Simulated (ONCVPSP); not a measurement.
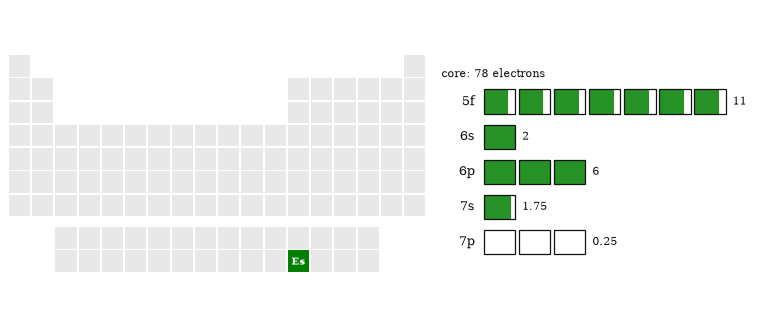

Left, the place of einsteinium in the periodic table; right, the valence shells of the reference configuration: a box for each of the 2l + 1 orbitals, shaded by the share of the shell that is filled, with the electron count at the right.

**Pseudopotential generation for Es**

System: einsteinium (Es, Z = 99), core [Xe] 4f14 5d10, reference valence 5f11 6s2 6p6 7s1.75 7p0.25, valence charge 21.
Method: ONCV potential, PBEsol, scalar-relativistic, made with ONCVPSP 4.0.1.

**Input file**
```
# ATOM AND REFERENCE CONFIGURATION
# atsym  z   nc   nv     iexc    psfile
  Es 99.00   13    5  -116133      upf
#
#   n    l    f
    1    0    2.00
    2    0    2.00
    2    1    6.00
    3    0    2.00
    3    1    6.00
    3    2   10.00
    4    0    2.00
    4    1    6.00
    4    2   10.00
    4    3   14.00
    5    0    2.00
    5    1    6.00
    5    2   10.00
    5    3   11.00
    6    0    2.00
    6    1    6.00
    7    0    1.75
    7    1    0.25
#
# PSEUDOPOTENTIAL AND OPTIMIZATION
# lmax
    3
#
#   l,   rc,      ep,       ncon, nbas, qcut
    0    2.30    0.00    4    9    6.70
    1    2.20    0.00    3    7    5.20
    2    2.05    0.43    4    8    4.30
    3    1.00    0.00    4    7   11.20
#
# LOCAL POTENTIAL
# lloc, lpopt,  rc(5),   dvloc0
    4    5    0.70    0.00
#
# VANDERBILT-KLEINMAN-BYLANDER PROJECTORs
# l, nproj, debl
    0    2    0.80
    1    2    3.60
    2    3    2.60
    3    1    1.60
#
# MODEL CORE CHARGE
# icmod, fcfact, rcfact
    0    0.00    0.00
#
# LOG DERIVATIVE ANALYSIS
# epsh1, epsh2, depsh
   -4.00    5.00    0.02
#
# OUTPUT GRID
# rlmax, drl
    6.00    0.01
#
# TEST CONFIGURATIONS
# ncnf
    4
# nvcnf
#   n    l    f
    5
    5    3   11.00
    6    0    2.00
    6    1    6.00
    7    0    2.00
    7    1    0.00
#
    5
    5    3   11.00
    6    0    2.00
    6    1    6.00
    7    0    1.00
    7    1    0.00
#
    5
    5    3   11.00
    6    0    2.00
    6    1    6.00
    7    0    0.00
    7    1    0.00
#
    5
    5    3   12.00
    6    0    2.00
    6    1    6.00
    7    0    0.00
    7    1    0.00
#
```

Hardware: 1 CPU thread, shared host.

Launched with:
```bash
oncvpsp.x < Es.dat > Es.out
```

**The program's output (extracts)**
```
ONCVPSP  (Optimized Norm-Conservinng Vanderbilt PSeudopotential)
scalar-relativistic version 4.0.1

#   n    l    f        energy (Ha)
    1    0    2.00    -5.1203782E+03
    2    0    2.00    -9.8531318E+02
    2    1    6.00    -7.9372746E+02
    3    0    2.00    -2.5444116E+02
    3    1    6.00    -2.0222435E+02
    3    2   10.00    -1.6237333E+02
    4    0    2.00    -6.7487300E+01
    4    1    6.00    -5.0508337E+01
    4    2   10.00    -3.5334553E+01
    4    3   14.00    -1.9885999E+01
    5    0    2.00    -1.5441026E+01
    5    1    6.00    -1.0014982E+01
    5    2   10.00    -4.8477717E+00
    5    3   11.00    -1.8575370E-01
    6    0    2.00    -2.1594332E+00
    6    1    6.00    -9.2214810E-01
    7    0    1.75    -1.5989755E-01
    7    1    0.25    -3.8903064E-02

Reference configufation results
  iterations    42
  all-electron total energy (Ha)   -3.38230953D+04

Begin loop to  construct optimized pseudo wave functions
and semi-local pseudopoentials for all angular momenta

Calculating optimized projector #   1

 for l=   0

    Fraction of norm inside rc  0.981441
    Optimizing pswf for qcut=   6.70 a_B^-1,  ecut=  22.46 Ha
    Residual kinetic energy error=  1.13D-08 Ha

    Energy error per electron        Cutoff
         Ha          eV             Ha
         0.01000     0.27211        9.24
         0.00100     0.02721       12.78
         0.00010     0.00272       15.48
         0.00001     0.00027       17.75

Calculating optimized projector #   2

 for l=   0

    Fraction of norm inside rc  0.095773
    Optimizing pswf for qcut=   6.70 a_B^-1,  ecut=  22.46 Ha
    Residual kinetic energy error=  2.50D-08 Ha

    Energy error per electron        Cutoff
         Ha          eV             Ha
         0.01000     0.27211        6.79
         0.00100     0.02721       11.70
         0.00010     0.00272       15.11
         0.00001     0.00027       17.70

Calculating optimized projector #   1

 for l=   1

    Fraction of norm inside rc  0.853055
    Optimizing pswf for qcut=   5.20 a_B^-1,  ecut=  13.54 Ha
    Residual kinetic energy error=  8.88D-06 Ha

    Energy error per electron        Cutoff
         Ha          eV             Ha
         0.01000     0.27211        4.64
         0.00100     0.02721        6.00
         0.00010     0.00272       10.51
         0.00001     0.00027       14.27

Calculating optimized projector #   2

 for l=   1

    Fraction of norm inside rc  0.020438
    Optimizing pswf for qcut=   5.20 a_B^-1,  ecut=  13.54 Ha
    Residual kinetic energy error=  1.78D-06 Ha

    Energy error per electron        Cutoff
         Ha          eV             Ha
         0.01000     0.27211        2.80
         0.00100     0.02721        4.51
         0.00010     0.00272        6.09
         0.00001     0.00027       11.50

WARNING wellstate: moderately localized bound state found for n= 6 l=  2
WARNING scattering state with energy  0.05000000
WARNING will be used for the first projector

   Wellstate for l =  2  n =  6
     eigenvalue =   0.0500
     asymptotic potential =   0.5500
     half-point radius =  4.0353

   Wellstate for l =  2  n =  8
     eigenvalue =   2.6500
     asymptotic potential =   3.1500
     half-point radius =  3.8410

   Wellstate for l =  2  n =  9
     eigenvalue =   5.2500
     asymptotic potential =   5.7500
     half-point radius =  3.6203

Calculating optimized projector #   1

 for l=   2

    Fraction of norm inside rc  0.341527
    Optimizing pswf for qcut=   4.31 a_B^-1,  ecut=   9.27 Ha
    Residual kinetic energy error=  1.20D-04 Ha

    Energy error per electron        Cutoff
         Ha          eV             Ha
         0.01000     0.27211        4.64
         0.00100     0.02721        6.28
         0.00010     0.00272       11.03
         0.00001     0.00027       50.19

Calculating optimized projector #   2

 for l=   2

    Fraction of norm inside rc  0.124715
    Optimizing pswf for qcut=   4.31 a_B^-1,  ecut=   9.27 Ha
    Residual kinetic energy error=  5.87D-04 Ha

    Energy error per electron        Cutoff
         Ha          eV             Ha
         0.01000     0.27211        6.41
         0.00100     0.02721        7.74
         0.00010     0.00272       21.61
         0.00001     0.00027       46.77

Calculating optimized projector #   3

 for l=   2

    Fraction of norm inside rc  0.118644
    Optimizing pswf for qcut=   4.31 a_B^-1,  ecut=   9.27 Ha
    Residual kinetic energy error=  1.23D-02 Ha

    Energy error per electron        Cutoff
         Ha          eV             Ha
         0.01000     0.27211       10.12
         0.00100     0.02721       26.47
         0.00010     0.00272       85.55
         0.00001     0.00027       96.01

Calculating optimized projector #   1

 for l=   3

    Fraction of norm inside rc  0.466375
    Optimizing pswf for qcut=  11.21 a_B^-1,  ecut=  62.83 Ha
    Residual kinetic energy error=  1.04D-02 Ha

    Energy error per electron        Cutoff
         Ha          eV             Ha
         0.01000     0.27211       63.33
         0.00100     0.02721      169.85
         0.00010     0.00272      204.63
         0.00001     0.00027      271.86

Construct Vanderbilt / Kleinmman-Bylander projectors

B matrix Hermiticity error, ll=   0
   1   2    2.2595E-04

  Orthonormal projector coefficients  2.8473E+01  2.2062E+00

B matrix Hermiticity error, ll=   1
   1   2    4.4609E-05

  Orthonormal projector coefficients  1.8584E+01  7.5568E-01

B matrix Hermiticity error, ll=   2
   1   2   -2.2544E-04
   1   3    3.5220E-04
   2   3    2.2996E-04

  Orthonormal projector coefficients  1.6813E+01  3.0042E+00  4.6711E-01

Pseudoatom total energy -144.115730

Diagnostic tests using Vanderbilt-Kleinman-Bylander pseudopotentials
  1 or more projectors used as specified by nproj input data

   l    rcore       rmatch      e in        delta e   norm test  slope test

   0   2.3000476   2.3698820  -2.1594332  -0.0000011   1.0001217   1.0001063
   0   2.3000476   2.3698820  -0.1598975   0.0000012   1.0000162   1.0000087

   1   2.2057229   2.2726934  -0.9221481   0.0000169   1.0001289   1.0001510
   1   2.2057229   2.2726934  -0.0389031   0.0000006   1.0000271   1.0000278

   2   2.0529349   2.1152665   0.0500000   0.0000049   1.0001289   1.0001289
   2   2.0529349   2.1152665   2.6500000   0.0000152   1.0003522   1.0003522
   2   2.0529349   2.1152665   5.2500000   0.0001620   1.0003861   1.0003861

   3   1.0014229   1.0318282  -0.1857537   0.0001379   1.0000398   0.9999670

 Testing for bound ghosts
   n   l    E NL Schr. Eq   E Basis Diag.   E Cutoff

       0                      -34.684209     66.53  WARNING - GHOST(-)
   1   0       -2.159434       -2.159415     66.53
       0                       -1.013900     66.53  WARNING - GHOST(-)
   2   0       -0.159896       -0.143056     66.53

       1                      -19.638598     45.93  WARNING - GHOST(-)
   2   1       -0.922131       -0.922133     45.93
   3   1       -0.038902        0.055640     45.93

       2                       -3.277499    104.83  WARNING - GHOST(-)
   3   2       -0.036215       -0.006975    104.83

   4   3       -0.185616       -0.161631    214.53

 Testing for highly-localized positive-energy ghosts
       l    <radius>/rc     E Basis Diag.   E Cutoff

       1        0.969137        3.844258     45.93  WARNING - GHOST(+)

Test configuration 0

   n   l     f        eae           eps        diff
   1   0  2.0000-5120.37821079
   2   0  2.0000 -985.31318217
   2   1  6.0000 -793.72745979
   3   0  2.0000 -254.44115876
   3   1  6.0000 -202.22435385
   3   2 10.0000 -162.37332617
   4   0  2.0000  -67.48729989
   4   1  6.0000  -50.50833689
   4   2 10.0000  -35.33455277
   4   3 14.0000  -19.88599899
   5   0  2.0000  -15.44102619
   5   1  6.0000  -10.01498210
   5   2 10.0000   -4.84777165
   5   3 11.0000   -0.18575370   -0.18561582    1.38D-04
   6   0  2.0000   -2.15943320   -2.15943432   -1.11D-06
   6   1  6.0000   -0.92214810   -0.92213115    1.69D-05
   7   0  1.7500   -0.15989755   -0.15989639    1.15D-06
   7   1  0.2500   -0.03890306   -0.03890243    6.38D-07

    Total energies and differences
      AE_ref= -3.38230953D+04  AE_tst= -3.38230953D+04  dif=  0.00D+00
      PS_ref= -1.44115730D+02  PS_tst= -1.44115730D+02  dif=  4.55D-13
      PSP excitation error= -4.55D-13

Test configuration 1

   n   l     f        eae           eps        diff
   1   0  2.0000-5120.35991401
   2   0  2.0000 -985.29503134
   2   1  6.0000 -793.70931077
   3   0  2.0000 -254.42313042
   3   1  6.0000 -202.20632674
   3   2 10.0000 -162.35529522
   4   0  2.0000  -67.46923782
   4   1  6.0000  -50.49027037
   4   2 10.0000  -35.31648691
   4   3 14.0000  -19.86794804
   5   0  2.0000  -15.42292921
   5   1  6.0000   -9.99684732
   5   2 10.0000   -4.82956565
   5   3 11.0000   -0.16739899   -0.16723731    1.62D-04
   6   0  2.0000   -2.14070446   -2.14076953   -6.51D-05
   6   1  6.0000   -0.90352061   -0.90355755   -3.69D-05
   7   0  2.0000   -0.14841487   -0.14841464    2.31D-07

    Total energies and differences
      AE_ref= -3.38230953D+04  AE_tst= -3.38231252D+04  dif= -2.99D-02
      PS_ref= -1.44115730D+02  PS_tst= -1.44145622D+02  dif= -2.99D-02
      PSP excitation error=  2.51D-05

Test configuration 2

   n   l     f        eae           eps        diff
   1   0  2.0000-5120.60779800
   2   0  2.0000 -985.54199035
   2   1  6.0000 -793.95628165
   3   0  2.0000 -254.66927782
   3   1  6.0000 -202.45246788
   3   2 10.0000 -162.60145854
   4   0  2.0000  -67.71551236
   4   1  6.0000  -50.73656628
   4   2 10.0000  -35.56277597
   4   3 14.0000  -20.11414951
   5   0  2.0000  -15.66931720
   5   1  6.0000  -10.24343933
   5   2 10.0000   -5.07653723
   5   3 11.0000   -0.41501770   -0.41500586    1.18D-05
   6   0  2.0000   -2.39010549   -2.38989887    2.07D-04
   6   1  6.0000   -1.15242137   -1.15225828    1.63D-04
   7   0  1.0000   -0.34731517   -0.34730078    1.44D-05

    Total energies and differences
      AE_ref= -3.38230953D+04  AE_tst= -3.38228795D+04  dif=  2.16D-01
      PS_ref= -1.44115730D+02  PS_tst= -1.43899765D+02  dif=  2.16D-01
      PSP excitation error= -1.60D-04

Test configuration 3

psatom: WARNING lschvkbb convergence error n,l,iter=   3   1   4
ea(ii),et,emin,emax -4.198930E-02 -4.618823E-02 -4.618823E-02 -4.618823E-02
run_config: WARNING for fully non-local PS atom, stg. 1
 WARNING no output for configuration 4

Test configuration 4

   n   l     f        eae           eps        diff
   1   0  2.0000-5120.40401572
   2   0  2.0000 -985.33017841
   2   1  6.0000 -793.74475430
   3   0  2.0000 -254.44959703
   3   1  6.0000 -202.23272548
   3   2 10.0000 -162.38196376
   4   0  2.0000  -67.49616941
   4   1  6.0000  -50.51735775
   4   2 10.0000  -35.34348466
   4   3 14.0000  -19.89409488
   5   0  2.0000  -15.45014023
   5   1  6.0000  -10.02636070
   5   2 10.0000   -4.86414955
   5   3 12.0000   -0.23255526   -0.23345601   -9.01D-04
   6   0  2.0000   -2.21560544   -2.21198634    3.62D-03
   6   1  6.0000   -1.00891751   -1.00689381    2.02D-03

    Total energies and differences
      AE_ref= -3.38230953D+04  AE_tst= -3.38228836D+04  dif=  2.12D-01
      PS_ref= -1.44115730D+02  PS_tst= -1.43902801D+02  dif=  2.13D-01
      PSP excitation error= -1.22D-03
```

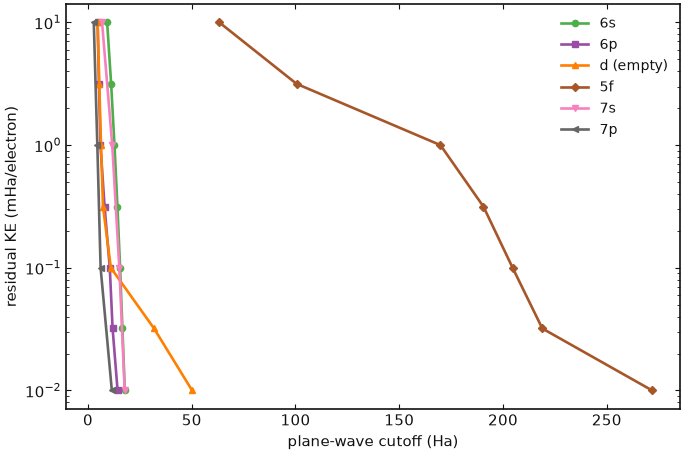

Residual kinetic energy of the pseudo-waves (the first of each channel, and further valence shells) beyond the plane-wave cutoff, as the generator prints it.

- Cutoffs for the occupied states: 170 Ha for 1 mHa and 205 Ha for 0.1 mHa per electron. The first is set by 5f.
- Cutoffs for 1 mHa per electron: 5f: 170 Ha; 6s: 13 Ha; 7s: 12 Ha; d (empty): 6.3 Ha; 6p: 6.0 Ha; 7p: 4.5 Ha.
- Hardest wave at 1 mHa per electron: 5f, with rc = 1.00 bohr and qcut = 11.2 1/bohr. The optimisation minimises, but can't always remove, the kinetic energy above qcut²/2 = 62.7 Ha, and a larger rc would as a rule soften the wave at some cost in transferability. The potential isn't sound: its ghost test gives GHOST(-) flagged for s at -943.8 eV, s at -27.6 eV, p at -534.4 eV, d at -89.2 eV; GHOST(+) flagged for p at 104.6 eV.

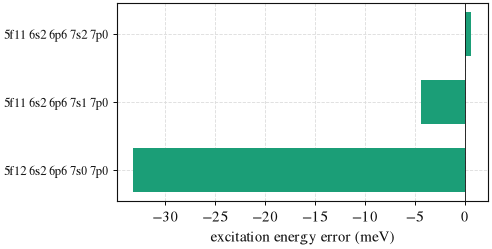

Errors, all-electron minus pseudo, of the energies of valence configurations relative to the unpolarised reference 5f11 6s2 6p6 7s1.75 7p0.25. Not all tests gave a result: 1 of 4 tests not solved.

- Worst configuration: 5f12 6s2 6p6 7s0 7p0 (charge +1): the error is -33 meV on an all-electron energy of +5.76 eV relative to the reference, or 0.58 %.
- Configurations within 10 meV and within 50 meV: 2 and 3 of 3.

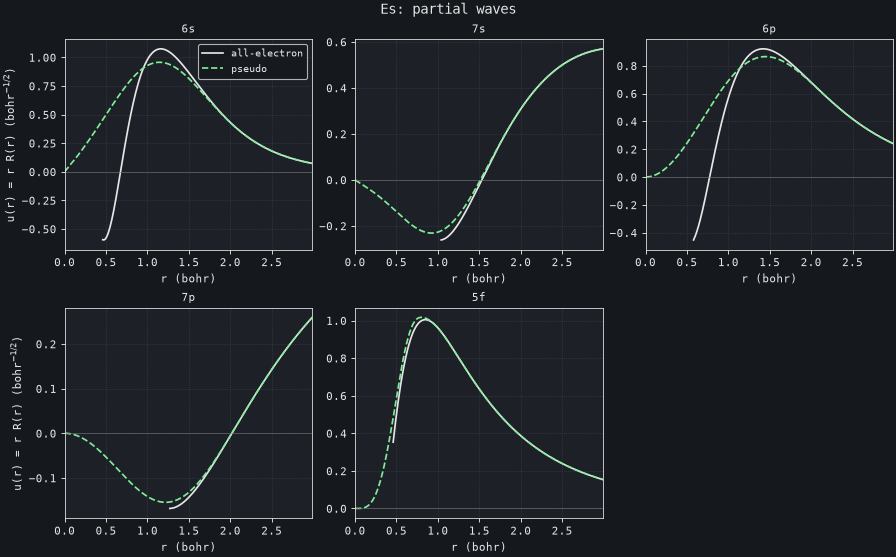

All-electron valence functions (solid) with their pseudo partners (dashed). The innermost oscillations of some all-electron curves aren't drawn. Reference configuration 5f11 6s2 6p6 7s1.75 7p0.25.

- Matching radii: 6s at 2.30 bohr; 7s at 2.30 bohr; 6p at 2.20 bohr; 7p at 2.20 bohr; 5f at 1.00 bohr. The curves merge smoothly, so the plot gives these only roughly.
- Nodes of the pseudo-waves: 6s has no node; 7s has a node at about 1.5 bohr; 6p has no node; 7p has a node at about 2.0 bohr; 5f has no node. A node in 7s and 7p is expected, since a lower shell of the same l is also in the valence and the two must stay orthogonal.

**Summary**

- outcome: generated, with a ghost state
- cutoffs needed: 170 Ha and 205 Ha (the cutoffs at which the residual kinetic energy of the hardest occupied pseudo-wave falls to 1 and 0.1 mHa per electron)
- ghost test: GHOST(-) flagged for s at -943.8 eV, s at -27.6 eV, p at -534.4 eV, d at -89.2 eV; GHOST(+) flagged for p at 104.6 eV
- configuration tests: 1 of 4 tests not solved
- largest excitation error among the tests solved: -33 meV (all-electron minus pseudo) for 5f12 6s2 6p6 7s0 7p0
- range over which the phases arctan(r R′/R) at the test radius agree within 0.05 rad (a looser test near the poles than one of phase shifts): p: up to about 1.7 Ha; d: from about -3.3 Ha upwards; f: over the whole range computed; s: not judged, the stored energies step over a narrow level
- wall time: 8.3 s

**Notes**

The potential has a bound ghost state, so it can't be used as it stands. Warnings of the program, in the generation or the tests: wellstate: moderately localized bound state found for n= 6 l= 2; psatom: WARNING lschvkbb convergence error n,l,iter= 3 1 4.
